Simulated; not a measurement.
Molecular dynamics of SiH2SClOF (part 1 of 3)

System: SiH2SClOF.
Method: RKS r2SCAN/def2-SVP.

It belongs to a series of runs on one base structure; here: dynamics from the start. Figures and captions count atoms from 1; the log counts them from 0 in places.

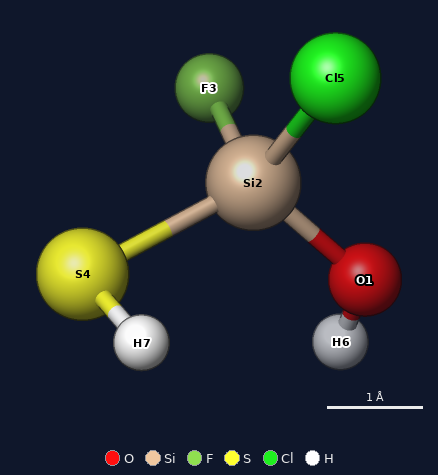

*The input geometry (ball-and-stick view, seen at a tilt; atoms are numbered from 1 in the order of the input).*

Bond lengths as drawn: Cl–Si 2.04 Å, F–Si 1.61 Å, H–O 0.97 Å, H–S 1.35 Å, O–Si 1.64 Å and S–Si 2.12 Å.

**Summary**

| quantity | value |
| --- | --- |
| outcome | finished |
| mean temperature over the second half | 334 K |
| trajectory | 250 steps, 125 fs |
| ensemble | nvt_langevin |
| temperature in the input | 400.0 K |
| time step | 0.5 fs |
| potential energy (last step) | −36019.3330 eV |
| mean-field energy (last step) | −36019.3330 eV |
| largest force (length of the vector) (last step) | 2.272 eV/Å |
| hardware | 2 threads of Arm Neoverse N1, 16 GiB of memory available, shared host |
| wall time | 13 min (CPU time 25 min) |
| peak memory | 0.14 GiB |

**Notes**

So short a trajectory is not equilibrated. The logged temperature at the start can lie below the typed one, since it is counted over all degrees of freedom.

**Input**
```yaml
crystal:
  periodic: [false, false, false]
  atoms:
    - { symbol: O, position_ang: [-1.151635, -0.062546, 0.94226] }
    - { symbol: Si, position_ang: [0.363795, -0.02608, 0.316396] }
    - { symbol: F, position_ang: [1.285749, -1.179005, 0.965439] }
    - { symbol: S, position_ang: [0.460256, -0.410155, -1.768649] }
    - { symbol: Cl, position_ang: [1.119329, 1.793188, 0.84937] }
    - { symbol: H, position_ang: [-1.691167, -0.832412, 0.71992] }
    - { symbol: H, position_ang: [-0.325126, 0.649011, -2.070336] }
basis:
  gaussian: { orbitals: def2-SVP }
hamiltonian:
  xc: r2scan
md:
  timestep: 0.5
  n_steps: 250
  ensemble: nvt_langevin
  temperature: 400.0
  initial_velocities: maxwell_boltzmann
  seed: 65748
  friction: 0.005
scf:
  lower_state_search: "off"
```

Command:
```bash
dft run input.yaml --threads 2 --pin off --max-ram 3072MiB --backend cpu --events-out ev --progress --plain --runs-dir out
```

**The program's output**
```
Engine: dft, aarch64-unknown-linux-gnu
Functional definition: r2SCAN
  parameter k0 = 0.174
  parameter k1 = 0.065
  parameter a1 = 4.9479
  exchange = r2scan_x(k0 = k0, k1 = k1, a1 = a1)
  correlation = r2scan_c
these checks for a lower state are left out or cut short: stability, starts, cluster_reference, orbital_swaps, neighbouring_geometries, increment
1003 factors; their error is unknown
mean field evaluation 1: about -36014.2855 eV, gradient 5.7e1 eV
mean field evaluation 2: about -35999.5324 eV, gradient 1.0e2 eV
mean field evaluation 4: about -36019.5905 eV, gradient 5.3e0 eV
mean field evaluation 8: about -36019.6361 eV, gradient 2.9e-1 eV
mean field evaluation 16: about -36019.5642 eV, gradient 2.2e-4 eV
mean field -36019.56420896 eV, -1323.6945697417 hartree, gradient 6.7e-7 eV, S^2 0.000000; 0 other end points of the search recorded, 0 dependent functions left out
the calculation of the forces begins
reference -36019.56421621 eV, -1323.6945700082 hartree; 33, 33 occupied and 59, 59 virtual orbitals, 1003 factors
md step     0: t =     0.00 fs  T =   342.9 K  F+E_penalty+E_count = -36019.56420896 eV  E_kin = 0.310224 eV  (18 SCF iters)
these checks for a lower state are left out or cut short: stability, starts, cluster_reference, orbital_swaps, neighbouring_geometries, increment
1003 factors; their error is unknown
mean field -36019.55902027 eV, -1323.6943790609 hartree, gradient 2.0e-6 eV, S^2 0.000000; 0 other end points of the search recorded, 0 dependent functions left out
the calculation of the forces begins
reference -36019.55902754 eV, -1323.6943793280 hartree; 33, 33 occupied and 59, 59 virtual orbitals, 1003 factors
md step     1: t =     0.50 fs  T =   342.4 K  F+E_penalty+E_count = -36019.55902027 eV  E_kin = 0.309838 eV  (21 SCF iters)
[... from here on the SCF iterations and repeated set-up lines of each step are left out, up to the last step ...]
md step     2: t =     1.00 fs  T =   300.4 K  F+E_penalty+E_count = -36019.54552103 eV  E_kin = 0.271781 eV  (21 SCF iters)
md step     3: t =     1.50 fs  T =   288.3 K  F+E_penalty+E_count = -36019.52812806 eV  E_kin = 0.260862 eV  (21 SCF iters)
md step     4: t =     2.00 fs  T =   259.9 K  F+E_penalty+E_count = -36019.51182019 eV  E_kin = 0.235162 eV  (21 SCF iters)
md step     5: t =     2.50 fs  T =   235.4 K  F+E_penalty+E_count = -36019.49969049 eV  E_kin = 0.212955 eV  (21 SCF iters)
md step     6: t =     3.00 fs  T =   235.4 K  F+E_penalty+E_count = -36019.49239414 eV  E_kin = 0.213020 eV  (21 SCF iters)
md step     7: t =     3.50 fs  T =   245.4 K  F+E_penalty+E_count = -36019.48900204 eV  E_kin = 0.222054 eV  (21 SCF iters)
md step     8: t =     4.00 fs  T =   224.8 K  F+E_penalty+E_count = -36019.48733409 eV  E_kin = 0.203431 eV  (21 SCF iters)
md step     9: t =     4.50 fs  T =   228.7 K  F+E_penalty+E_count = -36019.48615487 eV  E_kin = 0.206891 eV  (21 SCF iters)
md step    10: t =     5.00 fs  T =   219.7 K  F+E_penalty+E_count = -36019.48449175 eV  E_kin = 0.198793 eV  (21 SCF iters)
md step    11: t =     5.50 fs  T =   223.9 K  F+E_penalty+E_count = -36019.48228711 eV  E_kin = 0.202595 eV  (21 SCF iters)
md step    12: t =     6.00 fs  T =   217.2 K  F+E_penalty+E_count = -36019.47978180 eV  E_kin = 0.196509 eV  (21 SCF iters)
md step    13: t =     6.50 fs  T =   224.8 K  F+E_penalty+E_count = -36019.47644437 eV  E_kin = 0.203413 eV  (21 SCF iters)
md step    14: t =     7.00 fs  T =   218.2 K  F+E_penalty+E_count = -36019.47033334 eV  E_kin = 0.197464 eV  (21 SCF iters)
md step    15: t =     7.50 fs  T =   190.7 K  F+E_penalty+E_count = -36019.45996460 eV  E_kin = 0.172576 eV  (21 SCF iters)
md step    16: t =     8.00 fs  T =   178.3 K  F+E_penalty+E_count = -36019.44514131 eV  E_kin = 0.161372 eV  (21 SCF iters)
md step    17: t =     8.50 fs  T =   154.9 K  F+E_penalty+E_count = -36019.42780206 eV  E_kin = 0.140187 eV  (21 SCF iters)
md step    18: t =     9.00 fs  T =   150.1 K  F+E_penalty+E_count = -36019.41242747 eV  E_kin = 0.135832 eV  (21 SCF iters)
md step    19: t =     9.50 fs  T =   147.6 K  F+E_penalty+E_count = -36019.40393553 eV  E_kin = 0.133516 eV  (21 SCF iters)
md step    20: t =    10.00 fs  T =   149.6 K  F+E_penalty+E_count = -36019.40554228 eV  E_kin = 0.135363 eV  (21 SCF iters)
md step    21: t =    10.50 fs  T =   163.0 K  F+E_penalty+E_count = -36019.41675820 eV  E_kin = 0.147502 eV  (21 SCF iters)
md step    22: t =    11.00 fs  T =   191.7 K  F+E_penalty+E_count = -36019.43429632 eV  E_kin = 0.173453 eV  (21 SCF iters)
md step    23: t =    11.50 fs  T =   231.9 K  F+E_penalty+E_count = -36019.45140418 eV  E_kin = 0.209845 eV  (21 SCF iters)
md step    24: t =    12.00 fs  T =   243.6 K  F+E_penalty+E_count = -36019.46167543 eV  E_kin = 0.220414 eV  (21 SCF iters)
md step    25: t =    12.50 fs  T =   251.6 K  F+E_penalty+E_count = -36019.46344173 eV  E_kin = 0.227696 eV  (21 SCF iters)
md step    26: t =    13.00 fs  T =   243.8 K  F+E_penalty+E_count = -36019.45873611 eV  E_kin = 0.220599 eV  (21 SCF iters)
md step    27: t =    13.50 fs  T =   222.1 K  F+E_penalty+E_count = -36019.45086992 eV  E_kin = 0.200948 eV  (21 SCF iters)
md step    28: t =    14.00 fs  T =   236.6 K  F+E_penalty+E_count = -36019.44411585 eV  E_kin = 0.214105 eV  (21 SCF iters)
md step    29: t =    14.50 fs  T =   246.6 K  F+E_penalty+E_count = -36019.44147171 eV  E_kin = 0.223165 eV  (21 SCF iters)
md step    30: t =    15.00 fs  T =   245.7 K  F+E_penalty+E_count = -36019.44354836 eV  E_kin = 0.222303 eV  (21 SCF iters)
md step    31: t =    15.50 fs  T =   263.6 K  F+E_penalty+E_count = -36019.45091133 eV  E_kin = 0.238535 eV  (21 SCF iters)
md step    32: t =    16.00 fs  T =   274.7 K  F+E_penalty+E_count = -36019.46033087 eV  E_kin = 0.248527 eV  (21 SCF iters)
md step    33: t =    16.50 fs  T =   294.1 K  F+E_penalty+E_count = -36019.46758860 eV  E_kin = 0.266132 eV  (21 SCF iters)
md step    34: t =    17.00 fs  T =   282.3 K  F+E_penalty+E_count = -36019.47088731 eV  E_kin = 0.255443 eV  (21 SCF iters)
md step    35: t =    17.50 fs  T =   271.3 K  F+E_penalty+E_count = -36019.47158717 eV  E_kin = 0.245480 eV  (21 SCF iters)
md step    36: t =    18.00 fs  T =   265.1 K  F+E_penalty+E_count = -36019.47301271 eV  E_kin = 0.239912 eV  (21 SCF iters)
md step    37: t =    18.50 fs  T =   288.4 K  F+E_penalty+E_count = -36019.47925520 eV  E_kin = 0.260922 eV  (21 SCF iters)
md step    38: t =    19.00 fs  T =   308.3 K  F+E_penalty+E_count = -36019.48849689 eV  E_kin = 0.278981 eV  (21 SCF iters)
md step    39: t =    19.50 fs  T =   320.4 K  F+E_penalty+E_count = -36019.49477680 eV  E_kin = 0.289867 eV  (21 SCF iters)
md step    40: t =    20.00 fs  T =   322.8 K  F+E_penalty+E_count = -36019.49218811 eV  E_kin = 0.292068 eV  (21 SCF iters)
md step    41: t =    20.50 fs  T =   290.2 K  F+E_penalty+E_count = -36019.47856853 eV  E_kin = 0.262556 eV  (21 SCF iters)
md step    42: t =    21.00 fs  T =   265.9 K  F+E_penalty+E_count = -36019.45666766 eV  E_kin = 0.240628 eV  (21 SCF iters)
md step    43: t =    21.50 fs  T =   244.0 K  F+E_penalty+E_count = -36019.43303084 eV  E_kin = 0.220788 eV  (21 SCF iters)
md step    44: t =    22.00 fs  T =   222.4 K  F+E_penalty+E_count = -36019.41495246 eV  E_kin = 0.201230 eV  (21 SCF iters)
md step    45: t =    22.50 fs  T =   211.3 K  F+E_penalty+E_count = -36019.40701343 eV  E_kin = 0.191208 eV  (21 SCF iters)
md step    46: t =    23.00 fs  T =   212.7 K  F+E_penalty+E_count = -36019.41063692 eV  E_kin = 0.192454 eV  (21 SCF iters)
md step    47: t =    23.50 fs  T =   211.7 K  F+E_penalty+E_count = -36019.42179274 eV  E_kin = 0.191586 eV  (21 SCF iters)
md step    48: t =    24.00 fs  T =   226.4 K  F+E_penalty+E_count = -36019.43593389 eV  E_kin = 0.204825 eV  (21 SCF iters)
md step    49: t =    24.50 fs  T =   239.8 K  F+E_penalty+E_count = -36019.44712202 eV  E_kin = 0.216977 eV  (21 SCF iters)
md step    50: t =    25.00 fs  T =   250.5 K  F+E_penalty+E_count = -36019.45056702 eV  E_kin = 0.226661 eV  (21 SCF iters)
md step    51: t =    25.50 fs  T =   239.6 K  F+E_penalty+E_count = -36019.44223702 eV  E_kin = 0.216804 eV  (21 SCF iters)
md step    52: t =    26.00 fs  T =   224.8 K  F+E_penalty+E_count = -36019.42264581 eV  E_kin = 0.203368 eV  (21 SCF iters)
md step    53: t =    26.50 fs  T =   197.4 K  F+E_penalty+E_count = -36019.39870269 eV  E_kin = 0.178652 eV  (21 SCF iters)
md step    54: t =    27.00 fs  T =   178.9 K  F+E_penalty+E_count = -36019.37727345 eV  E_kin = 0.161836 eV  (21 SCF iters)
md step    55: t =    27.50 fs  T =   163.5 K  F+E_penalty+E_count = -36019.36525481 eV  E_kin = 0.147948 eV  (22 SCF iters)
md step    56: t =    28.00 fs  T =   163.2 K  F+E_penalty+E_count = -36019.36596880 eV  E_kin = 0.147640 eV  (21 SCF iters)
md step    57: t =    28.50 fs  T =   165.5 K  F+E_penalty+E_count = -36019.37367082 eV  E_kin = 0.149784 eV  (21 SCF iters)
md step    58: t =    29.00 fs  T =   168.0 K  F+E_penalty+E_count = -36019.38172214 eV  E_kin = 0.152027 eV  (21 SCF iters)
md step    59: t =    29.50 fs  T =   191.0 K  F+E_penalty+E_count = -36019.38640639 eV  E_kin = 0.172814 eV  (21 SCF iters)
md step    60: t =    30.00 fs  T =   207.1 K  F+E_penalty+E_count = -36019.38660425 eV  E_kin = 0.187366 eV  (21 SCF iters)
md step    61: t =    30.50 fs  T =   193.3 K  F+E_penalty+E_count = -36019.38338558 eV  E_kin = 0.174939 eV  (21 SCF iters)
md step    62: t =    31.00 fs  T =   192.3 K  F+E_penalty+E_count = -36019.38001652 eV  E_kin = 0.173957 eV  (21 SCF iters)
md step    63: t =    31.50 fs  T =   182.7 K  F+E_penalty+E_count = -36019.37803135 eV  E_kin = 0.165315 eV  (21 SCF iters)
md step    64: t =    32.00 fs  T =   178.9 K  F+E_penalty+E_count = -36019.37886761 eV  E_kin = 0.161882 eV  (21 SCF iters)
md step    65: t =    32.50 fs  T =   189.1 K  F+E_penalty+E_count = -36019.38330759 eV  E_kin = 0.171135 eV  (21 SCF iters)
md step    66: t =    33.00 fs  T =   207.1 K  F+E_penalty+E_count = -36019.38757653 eV  E_kin = 0.187410 eV  (21 SCF iters)
md step    67: t =    33.50 fs  T =   209.0 K  F+E_penalty+E_count = -36019.38710013 eV  E_kin = 0.189119 eV  (21 SCF iters)
md step    68: t =    34.00 fs  T =   197.6 K  F+E_penalty+E_count = -36019.37907791 eV  E_kin = 0.178794 eV  (21 SCF iters)
md step    69: t =    34.50 fs  T =   182.6 K  F+E_penalty+E_count = -36019.36607793 eV  E_kin = 0.165228 eV  (21 SCF iters)
md step    70: t =    35.00 fs  T =   188.8 K  F+E_penalty+E_count = -36019.35508884 eV  E_kin = 0.170839 eV  (21 SCF iters)
md step    71: t =    35.50 fs  T =   191.0 K  F+E_penalty+E_count = -36019.35289870 eV  E_kin = 0.172808 eV  (21 SCF iters)
md step    72: t =    36.00 fs  T =   193.8 K  F+E_penalty+E_count = -36019.36532537 eV  E_kin = 0.175395 eV  (21 SCF iters)
md step    73: t =    36.50 fs  T =   227.0 K  F+E_penalty+E_count = -36019.39005948 eV  E_kin = 0.205438 eV  (21 SCF iters)
md step    74: t =    37.00 fs  T =   257.0 K  F+E_penalty+E_count = -36019.41573302 eV  E_kin = 0.232521 eV  (21 SCF iters)
md step    75: t =    37.50 fs  T =   274.9 K  F+E_penalty+E_count = -36019.43058608 eV  E_kin = 0.248769 eV  (21 SCF iters)
md step    76: t =    38.00 fs  T =   272.7 K  F+E_penalty+E_count = -36019.42939639 eV  E_kin = 0.246716 eV  (21 SCF iters)
md step    77: t =    38.50 fs  T =   271.8 K  F+E_penalty+E_count = -36019.41322710 eV  E_kin = 0.245973 eV  (21 SCF iters)
md step    78: t =    39.00 fs  T =   255.8 K  F+E_penalty+E_count = -36019.38853767 eV  E_kin = 0.231439 eV  (21 SCF iters)
md step    79: t =    39.50 fs  T =   249.7 K  F+E_penalty+E_count = -36019.36442622 eV  E_kin = 0.225965 eV  (21 SCF iters)
md step    80: t =    40.00 fs  T =   241.5 K  F+E_penalty+E_count = -36019.34965032 eV  E_kin = 0.218538 eV  (21 SCF iters)
md step    81: t =    40.50 fs  T =   248.4 K  F+E_penalty+E_count = -36019.34785126 eV  E_kin = 0.224743 eV  (21 SCF iters)
md step    82: t =    41.00 fs  T =   263.8 K  F+E_penalty+E_count = -36019.35762603 eV  E_kin = 0.238696 eV  (21 SCF iters)
md step    83: t =    41.50 fs  T =   296.4 K  F+E_penalty+E_count = -36019.37413046 eV  E_kin = 0.268189 eV  (21 SCF iters)
md step    84: t =    42.00 fs  T =   295.8 K  F+E_penalty+E_count = -36019.39082370 eV  E_kin = 0.267684 eV  (21 SCF iters)
md step    85: t =    42.50 fs  T =   316.3 K  F+E_penalty+E_count = -36019.40148719 eV  E_kin = 0.286175 eV  (21 SCF iters)
md step    86: t =    43.00 fs  T =   305.6 K  F+E_penalty+E_count = -36019.40213948 eV  E_kin = 0.276483 eV  (21 SCF iters)
md step    87: t =    43.50 fs  T =   312.4 K  F+E_penalty+E_count = -36019.39579118 eV  E_kin = 0.282690 eV  (21 SCF iters)
md step    88: t =    44.00 fs  T =   313.3 K  F+E_penalty+E_count = -36019.39197893 eV  E_kin = 0.283456 eV  (21 SCF iters)
md step    89: t =    44.50 fs  T =   331.9 K  F+E_penalty+E_count = -36019.39684521 eV  E_kin = 0.300280 eV  (21 SCF iters)
md step    90: t =    45.00 fs  T =   354.5 K  F+E_penalty+E_count = -36019.40704331 eV  E_kin = 0.320784 eV  (21 SCF iters)
md step    91: t =    45.50 fs  T =   371.1 K  F+E_penalty+E_count = -36019.41411558 eV  E_kin = 0.335820 eV  (21 SCF iters)
md step    92: t =    46.00 fs  T =   392.4 K  F+E_penalty+E_count = -36019.40943871 eV  E_kin = 0.355080 eV  (21 SCF iters)
md step    93: t =    46.50 fs  T =   384.4 K  F+E_penalty+E_count = -36019.39161470 eV  E_kin = 0.347789 eV  (21 SCF iters)
md step    94: t =    47.00 fs  T =   338.2 K  F+E_penalty+E_count = -36019.36758049 eV  E_kin = 0.306047 eV  (21 SCF iters)
md step    95: t =    47.50 fs  T =   310.3 K  F+E_penalty+E_count = -36019.34829763 eV  E_kin = 0.280752 eV  (21 SCF iters)
md step    96: t =    48.00 fs  T =   287.5 K  F+E_penalty+E_count = -36019.34117144 eV  E_kin = 0.260170 eV  (21 SCF iters)
md step    97: t =    48.50 fs  T =   313.8 K  F+E_penalty+E_count = -36019.35021274 eV  E_kin = 0.283956 eV  (21 SCF iters)
md step    98: t =    49.00 fs  T =   326.4 K  F+E_penalty+E_count = -36019.37322469 eV  E_kin = 0.295313 eV  (21 SCF iters)
md step    99: t =    49.50 fs  T =   348.7 K  F+E_penalty+E_count = -36019.40235338 eV  E_kin = 0.315471 eV  (21 SCF iters)
md step   100: t =    50.00 fs  T =   375.9 K  F+E_penalty+E_count = -36019.42822297 eV  E_kin = 0.340112 eV  (21 SCF iters)
md step   101: t =    50.50 fs  T =   385.1 K  F+E_penalty+E_count = -36019.44092389 eV  E_kin = 0.348403 eV  (21 SCF iters)
md step   102: t =    51.00 fs  T =   368.0 K  F+E_penalty+E_count = -36019.43459952 eV  E_kin = 0.332981 eV  (21 SCF iters)
md step   103: t =    51.50 fs  T =   358.9 K  F+E_penalty+E_count = -36019.41070361 eV  E_kin = 0.324737 eV  (21 SCF iters)
md step   104: t =    52.00 fs  T =   335.7 K  F+E_penalty+E_count = -36019.37798268 eV  E_kin = 0.303768 eV  (21 SCF iters)
```
